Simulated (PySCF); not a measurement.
**C2H4BBrF2: core binding energies at several levels of theory**

Aim: compute the core binding energies of C2H4BBrF2 (`FB(F)CCBr`) at several levels, and see how far they spread and what each costs.

Programs: PySCF 2.14.0, with density-fitted response routines of our own. Each step states its level of theory. These are calculated values for one molecule in the gas phase, unless marked as measured. Atoms are numbered from 0 throughout.

## 1. Starting geometry

10 atoms, charge 0, multiplicity 1; geometry from: GFN2-xTB. The atoms were then displaced at random by about 0.01 Å, so the start is not that level's minimum.

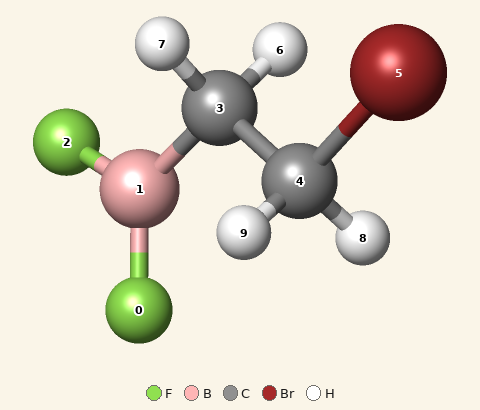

The starting geometry (fluorine green, boron pink, carbon grey, bromine red, hydrogen white), atoms numbered.

## 2. Optimising the geometry at PBE0-D3(BJ)/def2-SVP

What the job is given:

```
{"job": {"xc": "PBE0", "basis": "def2-SVP", "d3": "d3bj", "grid": 1, "shake": 0.01, "kind": "geom"}, "charge": 0, "multiplicity": 1}
F      1.858310    -0.370210    -1.179870
B      1.501280     0.213320    -0.043450
F      2.495470     0.733550     0.613080
C      0.054890     0.274850     0.498130
C     -0.991790    -0.388700    -0.437950
Br    -2.801270    -0.275240     0.307610
H     -0.010110    -0.207320     1.486050
H     -0.245110     1.321310     0.671330
H     -0.780840    -1.435260    -0.550880
H     -1.030400     0.112770    -1.385110
```

Started as:

```bash
> OMP_NUM_THREADS=1 python probes_run.py task.json out
```

One launch serves the whole session: the jobs run in the order shown.

The program printed:

```text
step   0  E = -2876.29415232  max force = 0.032677
step   1  E = -2876.29587670  max force = 0.010547
step   2  E = -2876.29658687  max force = 0.007975
step   3  E = -2876.29725479  max force = 0.003975
step   4  E = -2876.29732930  max force = 0.001125
step   5  E = -2876.29734395  max force = 0.000341
optimisation converged
```

Wall time 35 s (1 thread of Arm Neoverse V2, shared host); peak memory 0.47 GiB.

The steps of the relaxation:

```tsv
step	energy from step 0 (eV)	largest force component (eV/Å)
0	0.0000	1.6803
1	-0.0469	0.5423
2	-0.0662	0.4101
3	-0.0844	0.2044
4	-0.0865	0.0578
5	-0.0868	0.0175
```

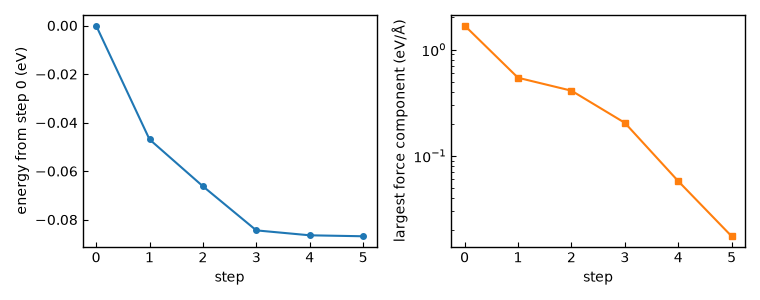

Energy and force, step by step.

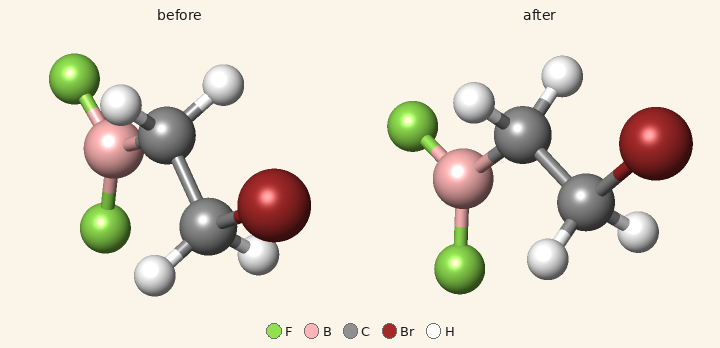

The geometry before (left) and after (right).

Close pairs (by a distance rule), those that changed most:

```tsv
bond	before (Å)	after (Å)	change (Å)
C3–C4	1.553	1.511	-0.042
C4–H9	1.072	1.098	+0.025
C4–H8	1.074	1.098	+0.024
B1–C3	1.546	1.567	+0.021
B1–F2	1.300	1.319	+0.019
C4–Br5	1.960	1.948	-0.012
F0–B1	1.326	1.321	-0.005
C3–H7	1.102	1.105	+0.003
```

The final coordinates are the input of the step that follows.

```tsv
at the end point	value
point group (found at 0.08 Å tolerance)	C1
rotational constants (GHz, main isotopes)	8.190, 0.687, 0.639
dipole moment (D)	0.52
```

## 3. Core-electron binding energies: SCAN, X2C

What the job is given:

```
{"job": {"kind": "xps"}, "charge": 0, "multiplicity": 1}
F      1.327144    -0.232928    -1.742542
B      1.414257     0.261707    -0.520813
F      2.591828     0.735325    -0.160705
C      0.192714     0.304132     0.459564
C     -1.030889    -0.435391    -0.028819
Br    -2.518908    -0.307172     1.222559
H      0.521310    -0.077503     1.440936
H     -0.040533     1.369872     0.638172
H     -0.844090    -1.509891    -0.154690
H     -1.405389    -0.036766    -0.980331
```

With the program's defaults for keys left out, this is: delta-SCF UKS SCAN, pcX-2 on the ionised atom, pcseg-1 elsewhere, spin-free X2C.

The program printed:

```text
ground state, core basis on atom 0 (F), 148 functions
  cycle   1  E = -2901.95919905  |g| = 7.11e-01
  cycle   2  E = -2901.84183596  |g| = 1.17e+00
  cycle   3  E = -2902.03961134  |g| = 1.14e-01
  cycle   4  E = -2902.04225484  |g| = 3.20e-02
  cycle   5  E = -2902.04242771  |g| = 1.30e-02
  cycle   6  E = -2902.04244925  |g| = 5.78e-03
  cycle   7  E = -2902.04245607  |g| = 1.54e-03
  cycle   8  E = -2902.04245485  |g| = 3.30e-04
  E(ground) = -2902.18423428 Eh
hole in F 1s of atom 0
  cycle   1  E = -2875.65896011  |g| = 2.58e+00
  cycle   2  E = -2873.90473698  |g| = 2.52e+00
  cycle   3  E = -2875.71272449  |g| = 1.07e+00
  cycle   4  E = -2876.50395021  |g| = 2.69e-01
  cycle   5  E = -2876.52085467  |g| = 1.65e-01
  cycle   6  E = -2876.53381577  |g| = 5.29e-02
  cycle   7  E = -2876.53485510  |g| = 2.16e-02
  cycle   8  E = -2876.53502368  |g| = 4.21e-03
  cycle   9  E = -2876.53503134  |g| = 1.50e-03
  cycle  10  E = -2876.53502963  |g| = 7.60e-04
  cycle  11  E = -2876.53503226  |g| = 1.95e-04
  E(ion) = -2876.68396335 Eh   <S^2> = 0.7564   hole on atom = 1.000   binding energy = 693.898 eV
ground state, core basis on atom 1 (B), 148 functions
  cycle   1  E = -2901.99763791  |g| = 1.20e-01
  cycle   2  E = -2901.99386606  |g| = 1.92e-01
  cycle   3  E = -2901.99953850  |g| = 1.22e-02
  cycle   4  E = -2901.99954726  |g| = 1.01e-02
  cycle   5  E = -2901.99956559  |g| = 1.61e-03
  cycle   6  E = -2901.99956573  |g| = 3.21e-04
  E(ground) = -2902.14069874 Eh
hole in B 1s of atom 1
  cycle   1  E = -2894.27776357  |g| = 1.17e+00
  cycle   2  E = -2889.95932613  |g| = 2.56e+00
  cycle   3  E = -2894.40841349  |g| = 6.22e-01
  cycle   4  E = -2894.60321004  |g| = 3.57e-01
  cycle   5  E = -2894.42377886  |g| = 4.91e-01
  cycle   6  E = -2894.63476129  |g| = 1.57e-01
  cycle   7  E = -2894.64494929  |g| = 1.01e-01
  cycle   8  E = -2894.48117459  |g| = 3.89e-01
  cycle   9  E = -2894.62196152  |g| = 1.87e-01
  cycle  10  E = -2894.55824707  |g| = 3.10e-01
  cycle  11  E = -2894.64153398  |g| = 1.16e-01
  cycle  12  E = -2894.65329704  |g| = 3.08e-02
  cycle  13  E = -2894.65271726  |g| = 3.74e-02
  cycle  14  E = -2894.65415431  |g| = 2.93e-03
  cycle  15  E = -2894.65370872  |g| = 2.16e-02
  cycle  16  E = -2894.65405510  |g| = 1.02e-02
  cycle  17  E = -2894.65415650  |g| = 8.74e-04
  cycle  18  E = -2894.65415730  |g| = 1.05e-03
  cycle  19  E = -2894.65415947  |g| = 2.70e-04
  E(ion) = -2894.79706641 Eh   <S^2> = 0.9314   hole on atom = 1.000   binding energy = 199.830 eV
ground state, core basis on atom 3 (C), 148 functions
  cycle   1  E = -2901.99852071  |g| = 5.90e-02
  cycle   2  E = -2901.99844936  |g| = 2.99e-02
  cycle   3  E = -2901.99846434  |g| = 2.77e-02
  cycle   4  E = -2901.99859998  |g| = 3.80e-03
  cycle   5  E = -2901.99860412  |g| = 4.66e-04
  E(ground) = -2902.13780963 Eh
hole in C 1s of atom 3
  cycle   1  E = -2890.73455835  |g| = 1.51e+00
  cycle   2  E = -2889.93127228  |g| = 1.90e+00
  cycle   3  E = -2891.21439167  |g| = 4.23e-01
  cycle   4  E = -2891.25878534  |g| = 2.88e-01
  cycle   5  E = -2891.29390885  |g| = 5.57e-02
  cycle   6  E = -2891.29503048  |g| = 1.10e-02
  cycle   7  E = -2891.29507614  |g| = 7.10e-03
  cycle   8  E = -2891.29509495  |g| = 3.84e-03
  cycle   9  E = -2891.29509744  |g| = 8.89e-04
  cycle  10  E = -2891.29509813  |g| = 3.51e-04
  E(ion) = -2891.43247393 Eh   <S^2> = 0.7668   hole on atom = 1.000   binding energy = 291.307 eV
ground state, core basis on atom 4 (C), 148 functions
  cycle   1  E = -2902.00175735  |g| = 5.86e-02
  cycle   2  E = -2902.00172323  |g| = 2.20e-02
  cycle   3  E = -2902.00172966  |g| = 2.14e-02
  cycle   4  E = -2902.00184131  |g| = 4.03e-03
  cycle   5  E = -2902.00184156  |g| = 6.11e-04
  cycle   6  E = -2902.00184351  |g| = 1.40e-04
  E(ground) = -2902.14031944 Eh
hole in C 1s of atom 4
  cycle   1  E = -2890.68964948  |g| = 1.51e+00
  cycle   2  E = -2889.63072633  |g| = 2.04e+00
  cycle   3  E = -2891.16545493  |g| = 4.50e-01
  cycle   4  E = -2891.24303574  |g| = 1.97e-01
  cycle   5  E = -2891.26158162  |g| = 7.09e-02
  cycle   6  E = -2891.26317031  |g| = 2.41e-02
  cycle   7  E = -2891.26338722  |g| = 7.72e-03
  cycle   8  E = -2891.26341982  |g| = 4.04e-03
  cycle   9  E = -2891.26342990  |g| = 1.98e-03
  cycle  10  E = -2891.26343505  |g| = 1.10e-03
  cycle  11  E = -2891.26343810  |g| = 3.18e-04
  E(ion) = -2891.39896121 Eh   <S^2> = 0.7792   hole on atom = 1.000   binding energy = 292.287 eV
```

Run time: 25 s. Hardware: 1 thread of Arm Neoverse V2, shared host; peak memory 0.48 GiB.

The holes in one table. −ε is the ground-state orbital energy:

```tsv
hole	stands for	environment	ΔSCF (eV)	−ε (eV)	⟨S²⟩
F1s on F0	F0, F2	fluorine bonded to B	693.90	667.5	0.756
B1s on B1	B1	boron bonded to C, 2 F	199.83 (doubtful)	183.2	0.931
C1s on C3	C3	sp3 CH2 bonded to B	291.31	274.2	0.767
C1s on C4	C4	sp3 CH2 bonded to Br	292.29	275.5	0.779
```

Each hole run stands for the others of its class of like atoms.

Doubtful: the ion did not converge, its hole moved, or its ⟨S²⟩ is well above 0.75.

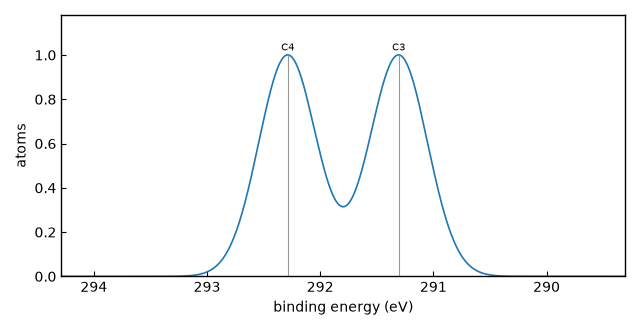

The C1s photoelectron lines, weighted by the number of atoms. Lines are broadened to a width of 0.60 eV (Gaussian).

## 4. Core holes by ΔSCF: B3LYP, X2C

The job, as its differences from that of step 3:

```diff
@@ -1,2 +1,2 @@
-{"job": {"kind": "xps"}, "charge": 0, "multiplicity": 1}
+{"job": {"kind": "xps", "xc": "B3LYP"}, "charge": 0, "multiplicity": 1}
 F      1.327144    -0.232928    -1.742542
```

Method: delta-SCF UKS B3LYP, pcX-2 on the ionised atom, pcseg-1 elsewhere, spin-free X2C.

The program printed:

```text
ground state, core basis on atom 0 (F), 148 functions
  cycle   1  E = -2902.12263659  |g| = 6.67e-01
  cycle   2  E = -2902.04485576  |g| = 1.01e+00
  cycle   3  E = -2902.19781272  |g| = 7.83e-02
  cycle   4  E = -2902.19907259  |g| = 2.45e-02
  cycle   5  E = -2902.19918711  |g| = 8.09e-03
  cycle   6  E = -2902.19920437  |g| = 2.29e-03
  cycle   7  E = -2902.19920105  |g| = 5.52e-04
  cycle   8  E = -2902.19920163  |g| = 9.75e-05
  E(ground) = -2902.20275366 Eh
hole in F 1s of atom 0
  cycle   1  E = -2875.82489290  |g| = 2.60e+00
  cycle   2  E = -2875.83362561  |g| = 2.08e+00
  cycle   3  E = -2876.67101191  |g| = 3.40e-01
  cycle   4  E = -2876.68018327  |g| = 2.88e-01
  cycle   5  E = -2876.70938918  |g| = 3.57e-02
  cycle   6  E = -2876.70987538  |g| = 1.05e-02
  cycle   7  E = -2876.70993067  |g| = 2.29e-03
  cycle   8  E = -2876.70993259  |g| = 5.53e-04
  cycle   9  E = -2876.70993452  |g| = 2.14e-04
  E(ion) = -2876.71359053 Eh   <S^2> = 0.7543   hole on atom = 1.000   binding energy = 693.595 eV
ground state, core basis on atom 1 (B), 148 functions
  cycle   1  E = -2902.15145752  |g| = 7.57e-02
  cycle   2  E = -2902.15049715  |g| = 1.05e-01
  cycle   3  E = -2902.15220265  |g| = 7.63e-03
  cycle   4  E = -2902.15221032  |g| = 4.50e-03
  cycle   5  E = -2902.15221149  |g| = 7.69e-04
  cycle   6  E = -2902.15221132  |g| = 1.29e-04
  E(ground) = -2902.15614051 Eh
hole in B 1s of atom 1
  cycle   1  E = -2894.41717632  |g| = 1.17e+00
  cycle   2  E = -2892.35529220  |g| = 1.99e+00
  cycle   3  E = -2894.62007175  |g| = 5.08e-01
  cycle   4  E = -2894.77904482  |g| = 1.61e-01
  cycle   5  E = -2894.78627320  |g| = 1.06e-01
  cycle   6  E = -2894.79192795  |g| = 3.26e-02
  cycle   7  E = -2894.79245527  |g| = 1.35e-02
  cycle   8  E = -2894.79256314  |g| = 6.48e-03
  cycle   9  E = -2894.79259343  |g| = 3.74e-03
  cycle  10  E = -2894.79260955  |g| = 1.78e-03
  cycle  11  E = -2894.79261281  |g| = 6.39e-04
  cycle  12  E = -2894.79261395  |g| = 3.06e-04
  E(ion) = -2894.79655152 Eh   <S^2> = 0.7993   hole on atom = 1.000   binding energy = 200.265 eV
ground state, core basis on atom 3 (C), 148 functions
  cycle   1  E = -2902.14854321  |g| = 4.72e-02
  cycle   2  E = -2902.14841073  |g| = 3.75e-02
  cycle   3  E = -2902.14861373  |g| = 1.76e-02
  cycle   4  E = -2902.14866738  |g| = 2.10e-03
  cycle   5  E = -2902.14866988  |g| = 4.16e-04
  E(ground) = -2902.15230718 Eh
hole in C 1s of atom 3
  cycle   1  E = -2890.88932897  |g| = 1.52e+00
  cycle   2  E = -2890.31512354  |g| = 1.77e+00
  cycle   3  E = -2891.39636805  |g| = 3.25e-01
  cycle   4  E = -2891.42635811  |g| = 1.94e-01
  cycle   5  E = -2891.44177852  |g| = 3.13e-02
  cycle   6  E = -2891.44218556  |g| = 5.56e-03
  cycle   7  E = -2891.44219845  |g| = 2.29e-03
  cycle   8  E = -2891.44220044  |g| = 1.42e-03
  cycle   9  E = -2891.44220263  |g| = 3.73e-04
  E(ion) = -2891.44586517 Eh   <S^2> = 0.7592   hole on atom = 1.000   binding energy = 291.337 eV
ground state, core basis on atom 4 (C), 148 functions
  cycle   1  E = -2902.15090707  |g| = 4.33e-02
  cycle   2  E = -2902.15084998  |g| = 2.31e-02
  cycle   3  E = -2902.15089003  |g| = 1.90e-02
  cycle   4  E = -2902.15097873  |g| = 1.96e-03
  cycle   5  E = -2902.15098354  |g| = 3.42e-04
  E(ground) = -2902.15462242 Eh
hole in C 1s of atom 4
  cycle   1  E = -2890.84208145  |g| = 1.52e+00
  cycle   2  E = -2889.94501013  |g| = 1.98e+00
  cycle   3  E = -2891.34448868  |g| = 3.65e-01
  cycle   4  E = -2891.39809186  |g| = 1.39e-01
  cycle   5  E = -2891.40806162  |g| = 3.62e-02
  cycle   6  E = -2891.40850568  |g| = 1.25e-02
  cycle   7  E = -2891.40857005  |g| = 2.82e-03
  cycle   8  E = -2891.40857738  |g| = 1.72e-03
  cycle   9  E = -2891.40858147  |g| = 8.00e-04
  cycle  10  E = -2891.40858073  |g| = 3.93e-04
  E(ion) = -2891.41222903 Eh   <S^2> = 0.7650   hole on atom = 1.000   binding energy = 292.315 eV
```

Run time: 35 s. Hardware: 1 thread of Arm Neoverse V2, shared host; peak memory 0.58 GiB.

The holes in one table. −ε is the ground-state orbital energy:

```tsv
hole	stands for	environment	ΔSCF (eV)	−ε (eV)	⟨S²⟩
F1s on F0	F0, F2	fluorine bonded to B	693.60	673.0	0.754
B1s on B1	B1	boron bonded to C, 2 F	200.26	186.8	0.799
C1s on C3	C3	sp3 CH2 bonded to B	291.34	277.5	0.759
C1s on C4	C4	sp3 CH2 bonded to Br	292.32	278.8	0.765
```

Each hole run stands for the others of its class of like atoms.

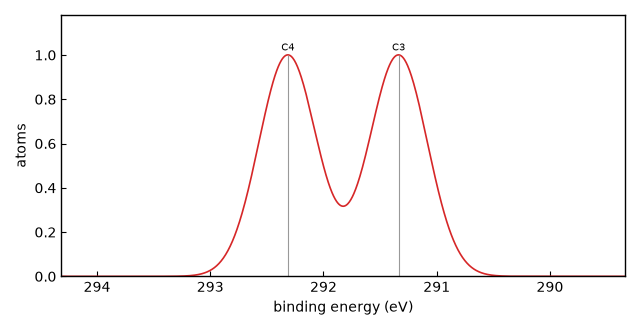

The C1s photoelectron lines, weighted by the number of atoms. Lines are broadened to a width of 0.60 eV (Gaussian).

## 5. X-ray photoelectron lines: PBE0, X2C

The job, as its differences from that of step 4:

```diff
@@ -1,2 +1,2 @@
-{"job": {"kind": "xps", "xc": "B3LYP"}, "charge": 0, "multiplicity": 1}
+{"job": {"kind": "xps", "xc": "PBE0"}, "charge": 0, "multiplicity": 1}
 F      1.327144    -0.232928    -1.742542
```

Method: delta-SCF UKS PBE0, pcX-2 on the ionised atom, pcseg-1 elsewhere, spin-free X2C.

The program printed:

```text
ground state, core basis on atom 0 (F), 148 functions
  cycle   1  E = -2901.47197912  |g| = 6.12e-01
  cycle   2  E = -2901.42347269  |g| = 8.64e-01
  cycle   3  E = -2901.53717600  |g| = 6.15e-02
  cycle   4  E = -2901.53793395  |g| = 2.18e-02
  cycle   5  E = -2901.53803303  |g| = 6.16e-03
  cycle   6  E = -2901.53804134  |g| = 1.68e-03
  cycle   7  E = -2901.53804228  |g| = 4.61e-04
  E(ground) = -2901.54077661 Eh
hole in F 1s of atom 0
  cycle   1  E = -2875.18278786  |g| = 2.59e+00
  cycle   2  E = -2875.33413169  |g| = 1.96e+00
  cycle   3  E = -2876.04689377  |g| = 2.91e-01
  cycle   4  E = -2876.05253999  |g| = 2.35e-01
  cycle   5  E = -2876.07082949  |g| = 1.92e-02
  cycle   6  E = -2876.07094551  |g| = 8.57e-03
  cycle   7  E = -2876.07098282  |g| = 1.15e-03
  cycle   8  E = -2876.07098239  |g| = 4.89e-04
  E(ion) = -2876.07382555 Eh   <S^2> = 0.7549   hole on atom = 1.000   binding energy = 692.991 eV
ground state, core basis on atom 1 (B), 148 functions
  cycle   1  E = -2901.48954435  |g| = 9.12e-02
  cycle   2  E = -2901.48852635  |g| = 1.14e-01
  cycle   3  E = -2901.49053658  |g| = 9.81e-03
  cycle   4  E = -2901.49054854  |g| = 4.61e-03
  cycle   5  E = -2901.49055217  |g| = 5.28e-04
  cycle   6  E = -2901.49055055  |g| = 1.06e-04
  E(ground) = -2901.49358552 Eh
hole in B 1s of atom 1
  cycle   1  E = -2893.78154511  |g| = 1.17e+00
  cycle   2  E = -2891.89956763  |g| = 1.87e+00
  cycle   3  E = -2893.97670748  |g| = 5.19e-01
  cycle   4  E = -2894.14196066  |g| = 1.54e-01
  cycle   5  E = -2894.15010680  |g| = 9.46e-02
  cycle   6  E = -2894.15491786  |g| = 2.66e-02
  cycle   7  E = -2894.15528835  |g| = 8.03e-03
  cycle   8  E = -2894.15532922  |g| = 4.13e-03
  cycle   9  E = -2894.15534664  |g| = 2.24e-03
  cycle  10  E = -2894.15535766  |g| = 1.36e-03
  cycle  11  E = -2894.15536186  |g| = 6.59e-04
  cycle  12  E = -2894.15536304  |g| = 1.39e-04
  E(ion) = -2894.15841524 Eh   <S^2> = 0.7785   hole on atom = 1.000   binding energy = 199.600 eV
ground state, core basis on atom 3 (C), 148 functions
  cycle   1  E = -2901.48728339  |g| = 6.17e-02
  cycle   2  E = -2901.48718788  |g| = 3.43e-02
  cycle   3  E = -2901.48729506  |g| = 2.45e-02
  cycle   4  E = -2901.48740096  |g| = 1.45e-03
  cycle   5  E = -2901.48740231  |g| = 3.03e-04
  E(ground) = -2901.49015589 Eh
hole in C 1s of atom 3
  cycle   1  E = -2890.24699213  |g| = 1.52e+00
  cycle   2  E = -2889.83366420  |g| = 1.63e+00
  cycle   3  E = -2890.75972095  |g| = 3.02e-01
  cycle   4  E = -2890.78853365  |g| = 1.59e-01
  cycle   5  E = -2890.79859676  |g| = 2.59e-02
  cycle   6  E = -2890.79888103  |g| = 4.30e-03
  cycle   7  E = -2890.79889056  |g| = 1.95e-03
  cycle   8  E = -2890.79889392  |g| = 1.39e-03
  cycle   9  E = -2890.79889364  |g| = 3.59e-04
  E(ion) = -2890.80166301 Eh   <S^2> = 0.7621   hole on atom = 1.000   binding energy = 290.849 eV
ground state, core basis on atom 4 (C), 148 functions
  cycle   1  E = -2901.49032430  |g| = 5.93e-02
  cycle   2  E = -2901.49029273  |g| = 2.08e-02
  cycle   3  E = -2901.49029230  |g| = 2.05e-02
  cycle   4  E = -2901.49039959  |g| = 2.04e-03
  cycle   5  E = -2901.49039897  |g| = 2.50e-04
  E(ground) = -2901.49314068 Eh
hole in C 1s of atom 4
  cycle   1  E = -2890.19907929  |g| = 1.52e+00
  cycle   2  E = -2889.47201301  |g| = 1.85e+00
  cycle   3  E = -2890.70550864  |g| = 3.50e-01
  cycle   4  E = -2890.75707138  |g| = 1.18e-01
  cycle   5  E = -2890.76419733  |g| = 3.02e-02
  cycle   6  E = -2890.76452365  |g| = 1.05e-02
  cycle   7  E = -2890.76457656  |g| = 2.87e-03
  cycle   8  E = -2890.76458852  |g| = 1.79e-03
  cycle   9  E = -2890.76459120  |g| = 8.44e-04
  cycle  10  E = -2890.76459218  |g| = 3.66e-04
  E(ion) = -2890.76735115 Eh   <S^2> = 0.7706   hole on atom = 1.000   binding energy = 291.864 eV
```

Wall time 34 s (1 thread of Arm Neoverse V2, shared host); peak memory 0.57 GiB.

The holes in one table. −ε is the ground-state orbital energy:

```tsv
hole	stands for	environment	ΔSCF (eV)	−ε (eV)	⟨S²⟩
F1s on F0	F0, F2	fluorine bonded to B	692.99	675.4	0.755
B1s on B1	B1	boron bonded to C, 2 F	199.60	187.7	0.779
C1s on C3	C3	sp3 CH2 bonded to B	290.85	278.9	0.762
C1s on C4	C4	sp3 CH2 bonded to Br	291.86	280.3	0.771
```

Each hole run stands for the others of its class of like atoms.

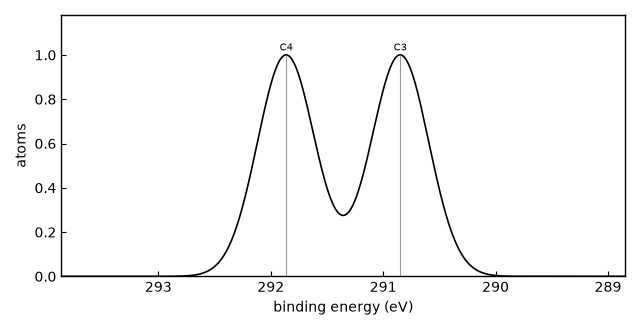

The C1s photoelectron lines, weighted by the number of atoms. Lines are broadened to a width of 0.60 eV (Gaussian).

(Continued in part 2 of 3.)
